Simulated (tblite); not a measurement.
C2H9ClO4Si4: geometry relaxation (part 1 of 2)

The run: geometry relaxation of C2H9ClO4Si4, SMILES C=C[Si@H]1O[Si@H](Cl)O[Si@H](O[SiH3])O1. Method and program: GFN2-xTB geometry optimisation, gas phase (tblite 0.8.0).

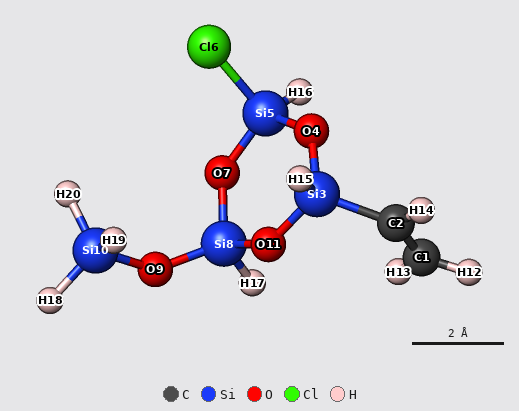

Fig. 1: The starting structure (ball-and-stick view, seen at a tilt; atoms are numbered from 1 in the order of the input).

## Input file
```
{"job": {"xc": "GFN2-xTB", "basis": "xTB", "kind": "relax"}, "charge": 0, "multiplicity": 1}
C     -3.397100    -1.004400    -0.738300
C     -2.676400    -0.155500    -1.487700
Si    -0.980400     0.460200    -1.088900
O     -1.042400     1.738800    -0.025400
Si    -0.286800     1.977200     1.444500
Cl     1.041500     3.497700     1.158800
O      0.601700     0.631800     1.805700
Si     0.686000    -0.851500     1.080800
O      2.235100    -1.391500     0.961200
Si     3.685200    -0.893700     0.377400
O     -0.027800    -0.714600    -0.419900
H     -4.399600    -1.307800    -1.065900
H     -3.058500    -1.415400     0.212800
H     -3.065900     0.220800    -2.414500
H     -0.360600     0.941800    -2.341600
H     -1.248300     2.326300     2.522200
H     -0.109400    -1.812200     1.880900
H      4.671300    -2.001200     0.499000
H      3.553200    -0.515400    -1.049800
H      4.174100     0.279400     1.152300
```

The first line tells a small driver script what to run in tblite; the rest is the geometry in Å.

Launch command:
```bash
OMP_NUM_THREADS=1 python <driver script> task.json out
```

## What the program printed
```
step      E/eV     max force
  0   -1008.21251    1.555
  1   -1008.34601    1.023
  2   -1008.44526    0.752
  3   -1008.48957    0.523
  4   -1008.52475    0.361
  5   -1008.53961    0.372
  6   -1008.57216    0.444
  7   -1008.59500    0.395
  8   -1008.60916    0.200
  9   -1008.61561    0.230
 10   -1008.62210    0.207
 11   -1008.62787    0.222
 12   -1008.63280    0.171
 13   -1008.63643    0.121
 14   -1008.63913    0.103
 15   -1008.64126    0.100
 16   -1008.64308    0.117
 17   -1008.64486    0.125
 18   -1008.64665    0.098
 19   -1008.64805    0.086
 20   -1008.64895    0.071
 21   -1008.64971    0.068
 22   -1008.65069    0.088
 23   -1008.65192    0.097
 24   -1008.65309    0.097
 25   -1008.65398    0.070
 26   -1008.65476    0.061
 27   -1008.65561    0.086
 28   -1008.65647    0.082
 29   -1008.65717    0.075
 30   -1008.65775    0.067
 31   -1008.65832    0.059
 32   -1008.65886    0.059
 33   -1008.65921    0.036
 34   -1008.65921    0.036
 35   -1008.65932    0.026
 36   -1008.65950    0.031
 37   -1008.65963    0.037
 38   -1008.65989    0.037
 39   -1008.66018    0.045
 40   -1008.66046    0.046
 41   -1008.66075    0.049
 42   -1008.66100    0.043
 43   -1008.66123    0.047
 44   -1008.66151    0.045
 45   -1008.66190    0.049
 46   -1008.66235    0.052
 47   -1008.66279    0.052
 48   -1008.66320    0.043
 49   -1008.66369    0.058
 50   -1008.66435    0.071
 51   -1008.66516    0.075
 52   -1008.66596    0.063
 53   -1008.66663    0.058
 54   -1008.66721    0.057
 55   -1008.66789    0.056
 56   -1008.66874    0.067
 57   -1008.66964    0.075
 58   -1008.67039    0.080
 59   -1008.67095    0.055
 60   -1008.67143    0.049
 61   -1008.67201    0.066
 62   -1008.67275    0.088
 63   -1008.67347    0.108
 64   -1008.67424    0.087
 65   -1008.67492    0.063
 66   -1008.67578    0.064
 67   -1008.67644    0.085
 68   -1008.67746    0.091
 69   -1008.67818    0.060
 70   -1008.67884    0.060
 71   -1008.67944    0.066
 72   -1008.68011    0.082
 73   -1008.68081    0.081
 74   -1008.68134    0.049
 75   -1008.68169    0.048
 76   -1008.68210    0.047
 77   -1008.68241    0.040
 78   -1008.68268    0.042
 79   -1008.68295    0.041
 80   -1008.68324    0.045
 81   -1008.68349    0.041
 82   -1008.68372    0.038
 83   -1008.68394    0.034
 84   -1008.68418    0.044
 85   -1008.68440    0.040
 86   -1008.68460    0.034
 87   -1008.68484    0.036
 88   -1008.68517    0.045
 89   -1008.68561    0.059
 90   -1008.68611    0.063
 91   -1008.68657    0.054
 92   -1008.68698    0.060
 93   -1008.68744    0.064
 94   -1008.68802    0.068
 95   -1008.68858    0.055
 96   -1008.68909    0.050
 97   -1008.68937    0.032
 98   -1008.68954    0.027
 99   -1008.68975    0.032
100   -1008.68998    0.032
101   -1008.69013    0.027
102   -1008.69021    0.023
103   -1008.69027    0.023
104   -1008.69037    0.025
105   -1008.69057    0.027
106   -1008.69077    0.030
107   -1008.69094    0.026
108   -1008.69105    0.024
109   -1008.69116    0.020
110   -1008.69129    0.023
111   -1008.69142    0.025
112   -1008.69155    0.038
113   -1008.69168    0.042
114   -1008.69184    0.035
115   -1008.69203    0.031
116   -1008.69227    0.034
117   -1008.69254    0.041
118   -1008.69286    0.053
119   -1008.69322    0.056
120   -1008.69356    0.047
121   -1008.69387    0.043
122   -1008.69413    0.042
123   -1008.69434    0.031
124   -1008.69449    0.023
125   -1008.69460    0.026
126   -1008.69470    0.026
127   -1008.69479    0.031
128   -1008.69487    0.023
129   -1008.69493    0.022
130   -1008.69498    0.027
131   -1008.69504    0.022
132   -1008.69512    0.026
133   -1008.69520    0.023
134   -1008.69525    0.014
135   -1008.69528    0.016
136   -1008.69531    0.015
137   -1008.69534    0.014
138   -1008.69538    0.014
139   -1008.69541    0.017
140   -1008.69545    0.016
141   -1008.69550    0.014
142   -1008.69555    0.015
143   -1008.69560    0.016
144   -1008.69566    0.020
145   -1008.69574    0.022
146   -1008.69586    0.022
147   -1008.69599    0.025
148   -1008.69611    0.021
149   -1008.69622    0.025
150   -1008.69634    0.024
151   -1008.69647    0.031
152   -1008.69658    0.029
153   -1008.69666    0.027
154   -1008.69672    0.025
155   -1008.69677    0.017
156   -1008.69683    0.020
157   -1008.69686    0.019
158   -1008.69691    0.020
159   -1008.69698    0.019
160   -1008.69705    0.024
161   -1008.69712    0.027
162   -1008.69718    0.024
163   -1008.69724    0.018
164   -1008.69732    0.020
165   -1008.69742    0.021
166   -1008.69750    0.019
167   -1008.69757    0.018
168   -1008.69764    0.019
169   -1008.69773    0.023
170   -1008.69785    0.027
171   -1008.69797    0.023
172   -1008.69805    0.017
173   -1008.69810    0.014
174   -1008.69814    0.013
175   -1008.69818    0.013
176   -1008.69822    0.009
177   -1008.69824    0.009
178   -1008.69826    0.009
179   -1008.69827    0.011
180   -1008.69829    0.011
181   -1008.69831    0.010
182   -1008.69833    0.008
183   -1008.69835    0.009
184   -1008.69836    0.008
185   -1008.69838    0.012
186   -1008.69839    0.012
187   -1008.69842    0.012
188   -1008.69845    0.012
189   -1008.69848    0.009
190   -1008.69850    0.010
191   -1008.69852    0.009
192   -1008.69854    0.010
193   -1008.69857    0.010
194   -1008.69860    0.011
195   -1008.69864    0.014
196   -1008.69867    0.014
197   -1008.69870    0.013
198   -1008.69873    0.011
199   -1008.69875    0.012
200   -1008.69879    0.014
201   -1008.69882    0.017
202   -1008.69885    0.017
203   -1008.69888    0.013
204   -1008.69889    0.009
205   -1008.69890    0.010
206   -1008.69893    0.011
207   -1008.69895    0.010
208   -1008.69896    0.010
209   -1008.69897    0.009
210   -1008.69898    0.007
211   -1008.69900    0.009
212   -1008.69901    0.012
213   -1008.69903    0.011
214   -1008.69904    0.007
215   -1008.69904    0.006
216   -1008.69905    0.007
217   -1008.69906    0.007
218   -1008.69907    0.006
219   -1008.69907    0.004
```

## Trajectory as extended XYZ (Å, eV, eV/Å), 12 frames, from step=0 to step=219
```
20
Properties=species:S:1:pos:R:3:forces:R:3 step=0 energy=-1008.21251
C    -3.3971   -1.0044   -0.7383   -0.1650   0.4410  -0.6500
C    -2.6764   -0.1555   -1.4877   -0.7140  -0.9140   1.0360
Si   -0.9804    0.4602   -1.0889    1.1140   0.3420   0.3980
O    -1.0424    1.7388   -0.0254    0.5730  -0.4100   0.9460
Si   -0.2868    1.9772    1.4445    0.3560  -0.0050  -0.8460
Cl    1.0415    3.4977    1.1588   -0.5690  -0.6970   0.1300
O     0.6017    0.6318    1.8057   -0.5390   0.0760  -0.4750
Si    0.6860   -0.8515    1.0808   -0.0660  -0.0690  -0.5580
O     2.2351   -1.3915    0.9612   -0.9880   0.6110  -0.0250
Si    3.6852   -0.8937    0.3774    0.4810   0.3450  -0.2020
O    -0.0278   -0.7146   -0.4199    0.1870   0.4250   0.8690
H    -4.3996   -1.3078   -1.0659    0.4730   0.0390   0.2450
H    -3.0585   -1.4154    0.2128   -0.0060   0.2270  -0.4540
H    -3.0659    0.2208   -2.4145   -0.3060  -0.0640  -0.1410
H    -0.3606    0.9418   -2.3416    0.1210  -0.0580   0.4520
H    -1.2483    2.3263    2.5222    0.4220  -0.4170  -0.6440
H    -0.1094   -1.8122    1.8809    0.4690   0.4260  -0.3430
H     4.6713   -2.0012    0.4990   -0.5570   0.1540   0.1040
H     3.5532   -0.5154   -1.0498   -0.0500  -0.1110   0.3040
H     4.1741    0.2794    1.1523   -0.2350  -0.3420  -0.1460
20
Properties=species:S:1:pos:R:3:forces:R:3 step=19 energy=-1008.64805
C    -3.3931   -0.9972   -0.7251    0.0290   0.0070   0.0150
C    -2.6755   -0.1518   -1.4490    0.0220   0.0530  -0.0580
Si   -0.9412    0.4687   -1.0718   -0.0710  -0.0230  -0.0210
O    -1.0335    1.7096   -0.0092    0.0140  -0.0330   0.0400
Si   -0.2456    1.9500    1.3838   -0.0090   0.0050   0.0210
Cl    1.0650    3.4044    1.1184    0.0020   0.0230   0.0090
O     0.5846    0.6232    1.7897   -0.0790  -0.0280  -0.0190
Si    0.6519   -0.8269    1.0569    0.0360  -0.0150   0.0130
O     2.1862   -1.2420    0.8830    0.0050   0.0440  -0.0430
Si    3.6680   -0.8172    0.3454   -0.0380  -0.0230  -0.0060
O    -0.0704   -0.7228   -0.3872   -0.0160   0.0120   0.0350
H    -4.3796   -1.3161   -1.0269   -0.0040  -0.0020   0.0200
H    -3.0237   -1.4100    0.1990    0.0400  -0.0140   0.0200
H    -3.1084    0.2172   -2.3698    0.0080   0.0240  -0.0030
H    -0.1683    0.9711   -2.1995    0.0160  -0.0210  -0.0120
H    -1.2483    2.1688    2.4063    0.0250   0.0020  -0.0470
H    -0.0273   -1.8044    1.8712   -0.0240  -0.0150   0.0370
H     4.4074   -2.0511    0.5888    0.0410  -0.0280   0.0020
H     3.5875   -0.4733   -1.0737    0.0030   0.0040  -0.0270
H     4.1591    0.3104    1.1330    0.0000   0.0280   0.0250
20
Properties=species:S:1:pos:R:3:forces:R:3 step=39 energy=-1008.66018
C    -3.3600   -0.9825   -0.7226   -0.0250  -0.0350   0.0140
C    -2.6788   -0.1243   -1.4663    0.0150   0.0090  -0.0110
Si   -0.9369    0.4588   -1.0812   -0.0010  -0.0070   0.0060
O    -1.0265    1.7071   -0.0258    0.0340  -0.0080  -0.0100
Si   -0.2609    1.9434    1.3796    0.0060   0.0000   0.0010
Cl    1.0763    3.3793    1.1299   -0.0010  -0.0170   0.0090
O     0.5185    0.5965    1.8163   -0.0090  -0.0020  -0.0150
Si    0.6288   -0.8447    1.0699   -0.0260   0.0030   0.0040
O     2.1690   -1.2015    0.8324   -0.0260  -0.0030   0.0140
Si    3.6680   -0.8057    0.3293   -0.0170   0.0050   0.0030
O    -0.1390   -0.7578   -0.3516    0.0080   0.0180   0.0030
H    -4.3591   -1.3064   -0.9745    0.0040   0.0100  -0.0010
H    -2.9367   -1.4068    0.1748    0.0010   0.0090  -0.0210
H    -3.1380    0.2649   -2.3655    0.0000   0.0100   0.0290
H    -0.1146    0.9215   -2.1920   -0.0060  -0.0140   0.0100
H    -1.2758    2.1957    2.3792   -0.0030   0.0050  -0.0130
H    -0.0067   -1.8354    1.9067    0.0170   0.0010  -0.0090
H     4.3994   -2.0423    0.5889    0.0210  -0.0200   0.0050
H     3.6213   -0.4684   -1.0925   -0.0050   0.0080  -0.0340
H     4.1466    0.3191    1.1285    0.0130   0.0290   0.0180
20
Properties=species:S:1:pos:R:3:forces:R:3 step=59 energy=-1008.67095
C    -3.3644   -1.0044   -0.7277    0.0230   0.0300  -0.0180
C    -2.6925   -0.0809   -1.3994    0.0220   0.0050  -0.0060
Si   -0.9051    0.4111   -1.1028    0.0500   0.0070   0.0210
O    -0.8530    1.7293   -0.1327   -0.0030   0.0020   0.0000
Si   -0.2289    1.9311    1.3456   -0.0160   0.0230  -0.0040
Cl    1.1893    3.3064    1.2483    0.0020  -0.0320  -0.0240
O     0.4226    0.5465    1.8655    0.0070   0.0240  -0.0230
Si    0.6105   -0.8763    1.1007   -0.0330   0.0050  -0.0010
O     2.1698   -1.1654    0.8909   -0.0230  -0.0260   0.0040
Si    3.6435   -0.7464    0.3318   -0.0010   0.0080   0.0070
O    -0.1373   -0.7993   -0.3333   -0.0040  -0.0180  -0.0090
H    -4.3877   -1.2543   -0.9658    0.0030  -0.0140   0.0450
H    -2.9109   -1.5491    0.0850   -0.0020  -0.0120  -0.0210
H    -3.1926    0.4312   -2.2104   -0.0210   0.0140  -0.0090
H    -0.1175    0.7719   -2.2754    0.0090  -0.0240   0.0370
H    -1.3252    2.2478    2.2345   -0.0070  -0.0120   0.0240
H    -0.0063   -1.8950    1.9149    0.0170  -0.0100  -0.0020
H     4.4222   -1.9592    0.5810   -0.0230   0.0080  -0.0030
H     3.5348   -0.4317   -1.0928    0.0090   0.0080  -0.0130
H     4.1237    0.3975    1.1055   -0.0080   0.0140  -0.0040
```

Time and hardware: the GFN2-xTB geometry optimisation behind this (20 atoms in its input) took 2.6 s (wall time) on one thread of Arm Neoverse V2. The host was shared with other jobs.
